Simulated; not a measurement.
# BeGaC4: from a guess to a relaxed structure, part 2 of 3

Aim: relax a trial structure of BeGaC4 and see where it ends.

DFT PBE, scalar-relativistic, plane waves, PAW.

## (4) Rough relaxation on the coarse mesh

Input file input.yaml:

```yaml
crystal:
  lattice:
    - [3.54697163, 0.0, 0.0]
    - [0.0, 3.54697163, 0.0]
    - [0.0, 0.0, 5.01617539]
  atoms:
    - { symbol: Be, position: [0.5, 0.5, 0.5] }
    - { symbol: Ga, position: [0.0, 0.0, 0.0] }
    - { symbol: C, position: [0.5, 0.0, 0.25] }
    - { symbol: C, position: [0.0, 0.5, 0.75] }
    - { symbol: C, position: [0.5, 0.0, 0.75] }
    - { symbol: C, position: [0.0, 0.5, 0.25] }
basis:
  ecutwfc: 420
kpoints:
  mp_grid: { grid: [6, 6, 4] }
hamiltonian:
  xc: pbe
scf:
  occupations: { method: gaussian, width: 0.1 }
  lower_state_search: "off"
output:
  forces: true
  stress: true
  eigenvalues: true
relax:
  adjacent_minimum: "off"
  f_tol: 0.04
  max_steps: 70
  cell: { stress_tol: 0.4 }
```

On the command line:

```bash
$ dft run input.yaml --threads 1 --pin off --max-ram 2048MiB --backend cpu --events-out ev --progress --plain --runs-dir out
```

The log of the run:

```text
Warning: RAYON_NUM_THREADS=1 ignored (pool sized by the plan → 1); use --threads N
Engine: dft, aarch64-unknown-linux-gnu
Pseudopotentials: kind: paw
Pseudopotential: Be, paw, valence charge 2, recommended cutoff 420 eV (normal), Be.paw
Pseudopotential: Ga, paw, valence charge 13, recommended cutoff 420 eV (normal), Ga.paw
Pseudopotential: C, paw, valence charge 4, recommended cutoff 420 eV (normal), C.paw
Functional definition: PBE
  parameter kappa = 0.804
  parameter beta = 0.06672455060314922
  exchange = pbe_x(kappa = kappa, mu = beta*pi^2/3)
  correlation = pbe_c(beta = beta)
Crystal: 6 atoms, lattice volume = 63.109 Å³
Basis set: ecut = 420 eV, 1245 PW (Γ), exchange–correlation on 48×48×72 points (8 copies of the dense FFT grid, shifted against one another)
Bands: 22, of which v1, the nominal top of the filled ones, is band 16 counted from 1 (15 counted from 0)
Symmetry: 16 space group operations
Space group: P4/mmm (ITA 123), of the structure as read, at distance tolerance 4.0e-5 Å
k-points: 30 of 144
Non-local potential: Be, projectors of the file, l = 0: 2, l = 1: 2, l = 2: 1
Non-local potential: Ga, projectors of the file, l = 0: 2, l = 1: 2, l = 2: 3, l = 3: 1
Non-local potential: C, projectors of the file, l = 0: 2, l = 1: 2, l = 2: 1
PAW form: soft (Blöchl's): semilocal exchange-correlation on the pseudo side does not see the compensation charge
PAW one-centre angular grid: Be, 110 points (default); XC on 64 Gauss nodes
PAW one-centre angular grid: Ga, 590 points (default); XC on 64 Gauss nodes
PAW one-centre angular grid: C, 110 points (default); XC on 64 Gauss nodes
Initial density: superposition of atomic densities (neutral atoms: chi_scale 0, normalization atom), corrected by the library's trained network
Initial wavefunctions: pseudopotential atomic-orbital guess
Functional: x = pbe(κ = 0.804, μ = 0.2195149727645171), c = pbe(β = 0.06672455060314922)
SCF iter   1: F=—  HF=-4864.860673 eV  |F-HF|=—  |Δ(HF+E_count)|=         —  Δρ=1.80e-3  dr2=1.50e-3  ethr=1.77e-3  ⟨swp⟩=5.9  Hψ=3119  notcnv=0  defer=1
preconditioner: auto → Kerker (q_TF=auto, 2.423 Å⁻¹)  [metal: Δε(μ)=0.102 eV  Ē_g=11.193 eV  σ=0.100 eV  W_gap=0.50  n_scr=14 (ndim 8)  ℏωp=26.0 eV  f_vac=0.003  D(μ)=1.26/eV (n_scr^D=6)]
SCF iter   2: F=—  HF=-4864.861024 eV  |F-HF|=—  |Δ(HF+E_count)|=   3.52e-4  Δρ=1.04e-3  dr2=6.95e-4  ethr=4.84e-6  ⟨swp⟩=2.3  Hψ=1281  notcnv=0  defer=2
SCF iter   3: F=—  HF=-4864.861229 eV  |F-HF|=—  |Δ(HF+E_count)|=   2.05e-4  Δρ=2.56e-4  dr2=6.35e-5  ethr=2.24e-6  ⟨swp⟩=2.0  Hψ=923  notcnv=0  defer=2
SCF iter   4: F=—  HF=-4864.861375 eV  |F-HF|=—  |Δ(HF+E_count)|=   1.46e-4  Δρ=1.33e-4  dr2=1.43e-5  ethr=2.05e-7  ⟨swp⟩=2.0  Hψ=1044  notcnv=0  defer=2
SCF iter   5: F=—  HF=-4864.861374 eV  |F-HF|=—  |Δ(HF+E_count)|=   9.38e-7  Δρ=6.13e-5  dr2=4.74e-6  ethr=4.62e-8  ⟨swp⟩=2.9  Hψ=1088  notcnv=0  defer=2
SCF iter   6: F=—  HF=-4864.861373 eV  |F-HF|=—  |Δ(HF+E_count)|=   1.02e-6  Δρ=2.39e-5  dr2=5.20e-7  ethr=1.53e-8  ⟨swp⟩=2.0  Hψ=1057  notcnv=0  defer=2
SCF iter   7: F=-4864.861373 eV  HF=-4864.861373 eV  |F-HF|=3.55e-8  |Δ(HF+E_count)|=   4.08e-7  Δρ=6.18e-6  dr2=2.51e-8  ethr=3.23e-10  ⟨swp⟩=6.0  Hψ=2817  notcnv=0
SCF 1 converged in 7 iterations: F = -4864.861373 eV  dr2 = 2.51e-8
relax step   1: F+E_penalty+E_count = -4864.86137348 eV  Δ(F+E_penalty+E_count) = +0.000e0 eV  max|allowed force component| = 1.165e0 eV/Å  Δτ_max = 0.0000 Å  P = -14.809 GPa  Ω = 63.109 Å³  (7 SCF iters, dr2 threshold 1.00e-7 eV, accepted)
Crystal: 6 atoms, lattice volume = 56.283 Å³
Basis set: ecut = 420 eV, 1067 PW (Γ), exchange–correlation on 48×48×72 points (8 copies of the dense FFT grid, shifted against one another)
Initial density: handed on by an earlier stage of this run
Initial wavefunctions: those handed on with the density
iter 1 solved again at ethr=6.28e-4 eV; its pass at ethr=3.10e-3 eV (dr2=1.95e-1 eV) is discarded
SCF iter   1: F=—  HF=-4866.167436 eV  |F-HF|=—  |Δ(HF+E_count)|=         —  Δρ=2.21e-2  dr2=1.95e-1  ethr=6.28e-4  ⟨swp⟩=1.0  Hψ=3726  notcnv=0
preconditioner: auto → Kerker (q_TF=auto, 2.470 Å⁻¹)  [metal: Δε(μ)=0.054 eV  Ē_g=11.794 eV  σ=0.100 eV  W_gap=0.30  n_scr=14 (ndim 8)  ℏωp=27.6 eV  f_vac=0.000  D(μ)=1.77/eV (n_scr^D=14)]
SCF iter   2: F=—  HF=-4866.128700 eV  |F-HF|=—  |Δ(HF+E_count)|=   3.87e-2  Δρ=1.22e-2  dr2=7.33e-2  ethr=6.28e-4  ⟨swp⟩=1.0  Hψ=660  notcnv=0
SCF iter   3: F=—  HF=-4866.108569 eV  |F-HF|=—  |Δ(HF+E_count)|=   2.01e-2  Δρ=1.85e-3  dr2=3.59e-3  ethr=2.36e-4  ⟨swp⟩=2.3  Hψ=1059  notcnv=0
SCF iter   4: F=—  HF=-4866.108947 eV  |F-HF|=—  |Δ(HF+E_count)|=   3.77e-4  Δρ=1.02e-3  dr2=3.76e-4  ethr=1.16e-5  ⟨swp⟩=2.0  Hψ=1116  notcnv=0
SCF iter   5: F=—  HF=-4866.108549 eV  |F-HF|=—  |Δ(HF+E_count)|=   3.98e-4  Δρ=3.17e-4  dr2=6.00e-5  ethr=1.21e-6  ⟨swp⟩=2.0  Hψ=1118  notcnv=0
SCF iter   6: F=—  HF=-4866.108644 eV  |F-HF|=—  |Δ(HF+E_count)|=   9.49e-5  Δρ=1.19e-4  dr2=1.15e-5  ethr=1.94e-7  ⟨swp⟩=2.4  Hψ=1144  notcnv=0
SCF iter   7: F=-4866.108659 eV  HF=-4866.108659 eV  |F-HF|=2.33e-7  |Δ(HF+E_count)|=   1.49e-5  Δρ=2.62e-5  dr2=4.17e-7  ethr=1.94e-9  ⟨swp⟩=4.0  Hψ=3030  notcnv=0
SCF 2 converged in 7 iterations: F = -4866.108659 eV  dr2 = 4.17e-7
relax step   2: F+E_penalty+E_count = -4866.10865893 eV  Δ(F+E_penalty+E_count) = -1.247e0 eV  max|allowed force component| = 2.236e0 eV/Å  Δτ_max = 0.1158 Å  P = -7.256 GPa  Ω = 56.283 Å³  energy of the carried Pulay correction = +1.244e-2 eV  (7 SCF iters, dr2 threshold 6.00e-7 eV, accepted)
Crystal: 6 atoms, lattice volume = 54.281 Å³
iter 1 solved again at ethr=3.34e-4 eV; its pass at ethr=3.10e-3 eV (dr2=1.03e-1 eV) is discarded
SCF iter   1: F=—  HF=-4867.220919 eV  |F-HF|=—  |Δ(HF+E_count)|=         —  Δρ=1.66e-2  dr2=1.04e-1  ethr=3.34e-4  ⟨swp⟩=1.0  Hψ=3809  notcnv=0
preconditioner: auto → none  [insulator: Δε(μ)=0.096 eV  Ē_g=12.275 eV  σ=0.100 eV  W_gap=0.50  n_scr=14 (ndim 8)  ℏωp=28.1 eV  f_vac=0.002  D(μ)=1.79/eV (n_scr^D=14)  ε∞_Penn≈6.2]
SCF iter   2: F=—  HF=-4867.191085 eV  |F-HF|=—  |Δ(HF+E_count)|=   2.98e-2  Δρ=6.79e-3  dr2=1.23e-2  ethr=3.34e-4  ⟨swp⟩=2.3  Hψ=1046  notcnv=0
SCF iter   3: F=—  HF=-4867.188424 eV  |F-HF|=—  |Δ(HF+E_count)|=   2.66e-3  Δρ=1.08e-3  dr2=7.39e-4  ethr=3.96e-5  ⟨swp⟩=2.1  Hψ=1105  notcnv=0
SCF iter   4: F=—  HF=-4867.188059 eV  |F-HF|=—  |Δ(HF+E_count)|=   3.65e-4  Δρ=5.28e-4  dr2=7.31e-5  ethr=2.38e-6  ⟨swp⟩=2.0  Hψ=1117  notcnv=0
SCF iter   5: F=—  HF=-4867.188083 eV  |F-HF|=—  |Δ(HF+E_count)|=   2.41e-5  Δρ=9.57e-5  dr2=2.11e-6  ethr=2.36e-7  ⟨swp⟩=2.4  Hψ=877  notcnv=0
SCF iter   6: F=-4867.188083 eV  HF=-4867.188083 eV  |F-HF|=1.47e-7  |Δ(HF+E_count)|=   1.34e-7  Δρ=2.45e-5  dr2=3.01e-7  ethr=1.94e-9  ⟨swp⟩=6.5  Hψ=3245  notcnv=0
SCF 3 converged in 6 iterations: F = -4867.188083 eV  dr2 = 3.01e-7
relax step   3: F+E_penalty+E_count = -4867.18808289 eV  Δ(F+E_penalty+E_count) = -1.079e0 eV  max|allowed force component| = 2.866e0 eV/Å  Δτ_max = 0.0994 Å  P = -6.891 GPa  Ω = 54.281 Å³  energy of the carried Pulay correction = +1.636e-2 eV  (6 SCF iters, dr2 threshold 6.00e-7 eV, accepted)
[... from here on, the SCF cycles and remarks between the steps are left out ...]
relax step   4: F+E_penalty+E_count = -4869.58059080 eV  Δ(F+E_penalty+E_count) = -2.393e0 eV  max|allowed force component| = 1.958e0 eV/Å  Δτ_max = 0.1955 Å  P = +4.735 GPa  Ω = 51.331 Å³  energy of the carried Pulay correction = +2.239e-2 eV  (8 SCF iters, dr2 threshold 6.00e-7 eV, accepted)
relax step   5: F+E_penalty+E_count = -4869.32495769 eV  Δ(F+E_penalty+E_count) = +2.556e-1 eV  max|allowed force component| = 8.649e0 eV/Å  Δτ_max = 0.1236 Å  P = +40.954 GPa  Ω = 51.568 Å³  energy of the carried Pulay correction = +2.189e-2 eV  (7 SCF iters, dr2 threshold 6.00e-7 eV, rejected (line search))
relax step   6: F+E_penalty+E_count = -4870.04946626 eV  Δ(F+E_penalty+E_count) = -4.689e-1 eV  max|allowed force component| = 1.504e0 eV/Å  Δτ_max = 0.0195 Å  P = +3.936 GPa  Ω = 52.926 Å³  energy of the carried Pulay correction = +1.909e-2 eV  (10 SCF iters, accepted)
relax step   7: F+E_penalty+E_count = -4870.48963824 eV  Δ(F+E_penalty+E_count) = -4.402e-1 eV  max|allowed force component| = 7.658e-1 eV/Å  Δτ_max = 0.0368 Å  P = +6.681 GPa  Ω = 54.781 Å³  energy of the carried Pulay correction = +1.537e-2 eV  (6 SCF iters, dr2 threshold 6.00e-7 eV, accepted)
relax step   8: F+E_penalty+E_count = -4870.53295770 eV  Δ(F+E_penalty+E_count) = -4.332e-2 eV  max|allowed force component| = 3.432e0 eV/Å  Δτ_max = 0.0357 Å  P = +13.153 GPa  Ω = 57.312 Å³  energy of the carried Pulay correction = +1.047e-2 eV  (8 SCF iters, dr2 threshold 6.00e-7 eV, accepted)
relax step   9: F+E_penalty+E_count = -4870.74371560 eV  Δ(F+E_penalty+E_count) = -2.108e-1 eV  max|allowed force component| = 5.297e-1 eV/Å  Δτ_max = 0.0172 Å  P = +2.597 GPa  Ω = 58.822 Å³  energy of the carried Pulay correction = +7.647e-3 eV  (8 SCF iters, dr2 threshold 6.00e-7 eV, accepted)
relax step  10: F+E_penalty+E_count = -4870.76850933 eV  Δ(F+E_penalty+E_count) = -2.479e-2 eV  max|allowed force component| = 1.138e-1 eV/Å  Δτ_max = 0.0186 Å  P = +1.240 GPa  Ω = 58.645 Å³  energy of the carried Pulay correction = +7.974e-3 eV  (6 SCF iters, dr2 threshold 6.00e-7 eV, accepted)
relax step  11: F+E_penalty+E_count = -4870.76958612 eV  Δ(F+E_penalty+E_count) = -1.077e-3 eV  max|allowed force component| = 2.527e-2 eV/Å  Δτ_max = 0.0014 Å  P = +0.097 GPa  Ω = 59.202 Å³  energy of the carried Pulay correction = +6.946e-3 eV  (6 SCF iters, dr2 threshold 6.00e-7 eV, accepted)
relax step  12: F+E_penalty+E_count = -4870.78047596 eV  Δ(F+E_penalty+E_count) = -1.089e-2 eV  max|allowed force component| = 3.054e-2 eV/Å  Δτ_max = 0.0000 Å  P = +0.316 GPa  Ω = 59.202 Å³  stress off target by 6.45e-1 GPa  SCF on the basis re-selected at this cell (its energy is not comparable with the rows above)  (6 SCF iters)
relax step  13: F+E_penalty+E_count = -4870.78063570 eV  Δ(F+E_penalty+E_count) = -1.597e-4 eV  max|allowed force component| = 1.045e-3 eV/Å  Δτ_max = 0.0009 Å  P = +0.092 GPa  Ω = 59.463 Å³  energy of the carried Pulay correction = -5.641e-4 eV  (5 SCF iters, dr2 threshold 6.00e-7 eV, accepted)
iter 1 solved again at ethr=4.04e-7 eV; its pass at ethr=3.10e-3 eV (dr2=1.25e-4 eV) is discarded
SCF iter   1: F=—  HF=-4870.781167 eV  |F-HF|=—  |Δ(HF+E_count)|=         —  Δρ=2.50e-5  dr2=1.17e-7  ethr=4.04e-7  ⟨swp⟩=2.9  Hψ=4829  notcnv=0
eigensolver tolerance schedule: the retry pair's looser diagonalisation over-reported the residual by 1068.81 of it (diagonalisation noise at 0.16 of the residual, at the tolerance the schedule requests for it); recorded, not acted on — ethr = c·dr2/N_el stays at c = 1.0e-1
preconditioner: auto → Kerker (q_TF=auto, 2.448 Å⁻¹)  [metal: Δε(μ)=0.048 eV  Ē_g=13.579 eV  σ=0.100 eV  W_gap=0.26  n_scr=18 (ndim 8)  ℏωp=26.8 eV  f_vac=0.007  D(μ)=1.91/eV (n_scr^D=18)]
SCF iter   2: F=—  HF=-4870.781252 eV  |F-HF|=—  |Δ(HF+E_count)|=   8.54e-5  Δρ=1.47e-5  dr2=5.06e-8  ethr=3.78e-10  ⟨swp⟩=2.6  Hψ=1196  notcnv=0
SCF iter   3: F=—  HF=-4870.781253 eV  |F-HF|=—  |Δ(HF+E_count)|=   7.09e-8  Δρ=4.42e-6  dr2=1.09e-8  ethr=1.63e-10  ⟨swp⟩=2.1  Hψ=1107  notcnv=0
SCF iter   4: F=-4870.781253 eV  HF=-4870.781253 eV  |F-HF|=2.50e-9  |Δ(HF+E_count)|=   9.96e-9  Δρ=1.90e-6  dr2=3.00e-9  ethr=1.24e-11  ⟨swp⟩=5.1  Hψ=2467  notcnv=0
SCF 14 converged in 4 iterations: F = -4870.781253 eV  dr2 = 3.00e-9
relax step  14: F+E_penalty+E_count = -4870.78125251 eV  Δ(F+E_penalty+E_count) = -6.168e-4 eV  max|allowed force component| = 1.455e-3 eV/Å  Δτ_max = 0.0000 Å  P = +0.107 GPa  Ω = 59.463 Å³  stress off target by 2.03e-1 GPa  SCF on the basis re-selected at this cell (its energy is not comparable with the rows above)  (4 SCF iters)
basis re-selected at this cell: Δ(F+E_penalty+E_count) = -6.168e-4 eV, ΔP = +0.015 GPa vs the last step (what re-selecting the basis moved, of the pressure what is left beyond the Pulay correction that the steps carried, after the strain that the cell walked since its last selection, with what the two solves' SCF thresholds leave and, on support functions, any second-order correction that the steps lacked; it is no measure of the basis error at this ecutwfc). This SCF's stress stands 2.03e-1 GPa from its target on what of the cell is left free (relax.cell.stress_tol is 4.00e-1 GPa) and its largest allowed force component is 1.45e-3 eV/Å (relax.f_tol is 4.00e-2 eV/Å): within both
SCF converged after 4 iterations
Free energy (F): -4870.781253 eV
Harris-Foulkes:  -4870.781253 eV  (|F-HF|=2.50e-9)
Internal energy: -4870.771687 eV  (E = F + TS)
E sigma→0 (E₀):  -4870.776470 eV
Entropy (-TS):   -0.009566 eV (-1.594 meV/atom)
Fermi energy:    7.585366 eV
--- Per-component energies (eV) ---
  E_band       = -35.150161
  E_kinetic    = 482.386608
  E_local      = -2397.703879  (includes V_loc(G=0)·N_el)
  E_nonlocal   = 544.552993
  E_hartree    = 1045.656210
  E_xc         = -275.418445
  E_vxc        = -309.602140  (∫ρ·V_xc dr)
  E_paw        = -2448.663282  (= ΣΔE_a)
  E_vpaw       = -446.097138  (= ΣTr[D̂ρ^β])
  E_aug_tail   = -0.000070  (compensation charges beyond the density's cutoff)
  E_ewald      = -1821.581822
  E_smearing   = -0.009566  (= −TS)
  E_closure    = 0.000000  (closes the sum)
  Σ components = -4870.781253   (vs F -4870.781253, Δ=0.00e0)
--- Forces (eV/Å), atoms counted from 1 ---
  atom   1  Be     0.00000000     0.00000000     0.00000000
  atom   2  Ga    -0.00000000    -0.00000000     0.00000000
  atom   3  C      0.00000000     0.00000000     0.00145462
  atom   4  C      0.00000000     0.00000000    -0.00145462
  atom   5  C      0.00000000     0.00000000    -0.00145462
  atom   6  C      0.00000000     0.00000000     0.00145462
  max |Σ_I F_I| component: 1.73e-18 eV/Å
--- Stress (GPa, compression-positive) ---
        0.203369       0.000000       0.000000
        0.000000       0.203369       0.000000
        0.000000       0.000000      -0.085298
  P = ⅓ Tr σ = 0.1071 GPa (1.071 kbar)
--- Band table (eV; the first three rows and the last of 30) ---
  k-point 0: bands = ["-8.6541", "-6.8691", "-6.7494", "-6.7494", "-6.7125", "-6.6943", "-5.1612", "0.2906", "0.3573", "1.3632", "1.3632", "5.1312", "5.8025", "6.4547", "6.4547", "9.5500", "9.9188", "9.9188", "14.0655", "14.1074", "14.1074", "14.3959"]
  k-point 1: bands = ["-8.5063", "-6.8401", "-6.7600", "-6.7600", "-6.7121", "-6.6940", "-5.1777", "-1.8886", "1.5790", "1.5790", "3.0622", "4.0961", "6.6016", "6.6016", "7.1366", "8.5502", "8.5502", "9.6353", "12.4952", "13.4650", "13.4650", "15.4498"]
  k-point 2: bands = ["-8.3389", "-6.8101", "-6.7704", "-6.7704", "-6.7133", "-6.6938", "-5.1951", "-2.7802", "1.8268", "1.8268", "3.6096", "4.7294", "6.9253", "6.9253", "7.3672", "7.3672", "7.9564", "9.4165", "11.4852", "13.0750", "13.0750", "15.1575"]
  k-point 29: bands = ["-7.2905", "-7.2905", "-6.7259", "-6.7017", "-6.6935", "-6.2380", "-6.2380", "0.1051", "0.6647", "0.6647", "0.9495", "2.3479", "5.3206", "6.7768", "6.7768", "7.4624", "8.2588", "14.4363", "14.4615", "15.9091", "16.4039", "16.4039"]
--- Relaxed structure (12 steps of the walk, 11 accepted, 2 SCFs on fresh bases) ---
  F+E_penalty+E_count = -4870.78125251 eV   max|allowed force component| = 1.455e-3 eV/Å   (the final SCF, on the basis selected at the relaxed cell)
  cell:  # Å, volume = 59.4627 Å³
    - [3.768440930771135, 4.7184734246524134e-33, 0.0]
    - [4.890054276457956e-33, 3.768440930771135, 0.0]
    - [0.0, 0.0, 4.18717450118307]
  atoms:
    - { symbol: Be, position: [0.5, 0.5, 0.5] }
    - { symbol: Ga, position: [-7.452788796749363e-34, -4.825298743078052e-35, 3.458259213653227e-19] }
    - { symbol: C, position: [0.5, -1.5748502491144857e-34, 0.3435444533186885] }
    - { symbol: C, position: [1.2825926860493007e-34, 0.5, 0.6564555466813117] }
    - { symbol: C, position: [0.5, 2.8432144901521428e-34, 0.6564555466813117] }
    - { symbol: C, position: [-7.222924290691729e-35, 0.5, 0.3435444533186885] }
```

It took 38 s on 1 thread of Arm Neoverse V2, shared host; peak memory 0.35 GiB.

The steps of the relaxation:

| step | energy from step 1 (eV/cell) | largest force component (eV/Å) | pressure (GPa) | volume (Å³) |
| --- | --- | --- | --- | --- |
| 1 | 0.0000 | 1.1647 | -14.81 | 63.11 |
| 2 | -1.2473 | 2.2361 | -7.26 | 56.28 |
| 3 | -2.3267 | 2.8662 | -6.89 | 54.28 |
| 4 | -4.7192 | 1.9581 | 4.74 | 51.33 |
| 5 | -4.4636 | 8.6490 | 40.95 | 51.57 |
| 6 | -5.1881 | 1.5044 | 3.94 | 52.93 |
| 7 | -5.6283 | 0.7658 | 6.68 | 54.78 |
| 8 | -5.6716 | 3.4318 | 13.15 | 57.31 |
| 9 | -5.8823 | 0.5297 | 2.60 | 58.82 |
| 10 | -5.9071 | 0.1138 | 1.24 | 58.64 |
| 11 | -5.9082 | 0.0253 | 0.10 | 59.20 |
| 12 | -5.9191 | 0.0305 | 0.32 | 59.20 |
| 13 | -5.9193 | 0.0010 | 0.09 | 59.46 |
| 14 | -5.9199 | 0.0015 | 0.11 | 59.46 |

Step 1 is the start. Steps 12, 14 each repeat the geometry before them on a plane-wave basis chosen anew, so the energy can jump there without any move. Step 5 was tried and not accepted.

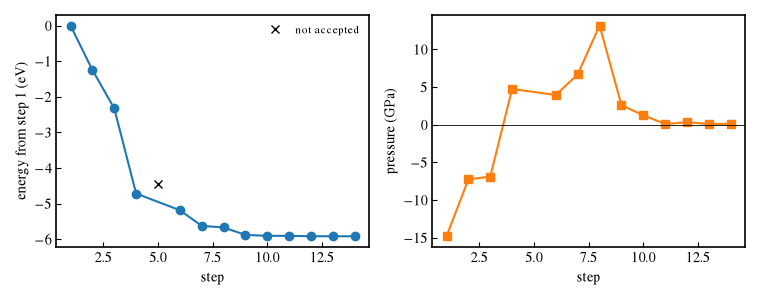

Energy and pressure along the relaxation.

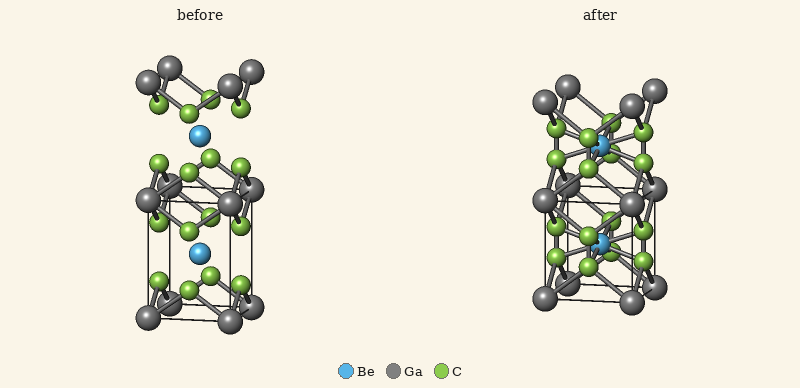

Before and after, at one scale.

|  | before | after | change |
| --- | --- | --- | --- |
| a (Å) | 3.547 | 3.768 | +6.2 % |
| b (Å) | 3.547 | 3.768 | +6.2 % |
| c (Å) | 5.016 | 4.187 | -16.5 % |
| volume (Å³/atom) | 10.52 | 9.91 | -5.8 % |
| shortest distance (Å) | 2.172 | 1.310 | -39.7 % |
| space group (0.01 Å) | P4/mmm | P4/mmm | same |

Forces and stress were held to the start's 16 operations: a distortion of lower symmetry was not tested.

## (5) Spin check on a coarse mesh

Input file input.yaml:

```yaml
crystal:
  lattice:
    - [3.7684409308, 0.0, 0.0]
    - [0.0, 3.7684409308, 0.0]
    - [0.0, 0.0, 4.1871745012]
  atoms:
    - { symbol: Be, position: [0.5, 0.5, 0.5] }
    - { symbol: Ga, position: [0.0, 0.0, 0.0] }
    - { symbol: C, position: [0.5, 0.0, 0.3435444533], spin: 1.0 }
    - { symbol: C, position: [0.0, 0.5, 0.6564555467], spin: 1.0 }
    - { symbol: C, position: [0.5, 0.0, 0.6564555467], spin: 1.0 }
    - { symbol: C, position: [0.0, 0.5, 0.3435444533], spin: 1.0 }
basis:
  ecutwfc: 420
kpoints:
  mp_grid: { grid: [4, 4, 4] }
hamiltonian:
  xc: pbe
scf:
  occupations: { method: gaussian, width: 0.1 }
  lower_state_search: "off"
output:
  forces: true
  stress: true
  eigenvalues: true
  populations: true
magnetization:
  spin_polarized: true
```

On the command line:

```bash
$ dft run input.yaml --threads 1 --pin off --max-ram 2048MiB --backend cpu --events-out ev --progress --plain --runs-dir out
```

The log of the run, shortened:

```text
[...]
SCF converged after 19 iterations
Magnetization: 0.0000 μB (15.5000 up, 15.5000 down)
Absolute magnetization: 0.0000 μB (∫|ρ↑−ρ↓|, with the PAW one-centre terms)
Spin contamination: 0.0000 ħ² per cell (⟨S²⟩ above its minimum at these occupations)
[...]
       -0.000000      -0.000000      -7.944092
  P = ⅓ Tr σ = -0.1027 GPa (-1.027 kbar)
--- Band table (eV; the first three rows and the last of 36) ---
[... band rows left out ...]
[...]
--- Löwdin populations: 6 sites ---
  site symbol       q [e]    m [muB]
     0     Be      0.3143    -0.0000
     1     Ga     12.4532    -0.0000
     2      C      4.4762     0.0000
     3      C      4.4762     0.0000
     4      C      4.4762     0.0000
     5      C      4.4762     0.0000
  spilling = 0.010578 (of n_electrons = 31.000000)
```

It took 6 s on 1 thread of Arm Neoverse V2, shared host; peak memory 0.33 GiB.

By site:

```
atom  Löwdin electrons
 Be1              0.31
 Ga2             12.45
  C3              4.48
  C4              4.48
  C5              4.48
  C6              4.48
```

The Löwdin counts miss 0.33 of the 31 electrons, which the atomic orbitals do not span, so they are no charges.

The same cell is solved with trial moments on C. The largest site moment that stays is 0.00 μB and the cell's total 0.00 μB. The workflow keeps spin only above 0.25 μB on a site, so the next run goes without spin.

(Continued in part 3 of 3.)
